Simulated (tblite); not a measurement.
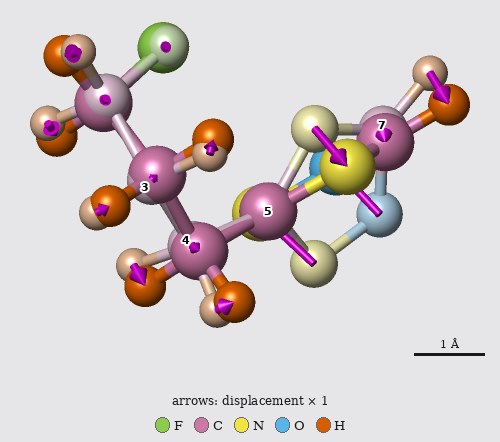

A relaxation of C5H7FN2O. The starting structure is drawn faded, the final one solid; purple arrows show the displacements, at their true length. The two geometries are superimposed by the best rigid fit.

Style: ball-and-stick. Shown at a tilt.

Computed with GFN2-xTB geometry optimisation, gas phase in tblite 0.8.0. 

### What happened in the run?

The atom that moves furthest after the best rigid fit is an N atom (1.13 Å). By element the largest moves are N 1.13 Å, O 0.96 Å, H 0.63 Å, C 0.30 Å, F 0.14 Å. Some distances before and after: C–N 1.383 → 1.302 Å, C–N 1.352 → 1.291 Å, C–C 1.476 → 1.533 Å, N–O 1.304 → 1.359 Å. Among the angles between lasting bonds that change: C–C–N 134.9° → 123.1°, O–C–H 129.6° → 119.5°, C–N–C 111.8° → 102.6°. Among other motions, torsion angles change about C–C by about 65°. After 112 geometry steps the energy has fallen by 24.4 kcal/mol.

Run time: the GFN2-xTB geometry optimisation behind this (16 atoms in its input) took 0.65 s of wall time on one thread of Arm Neoverse V1, with a peak memory of 0.18 GiB. The host was shared, so the time is rough.
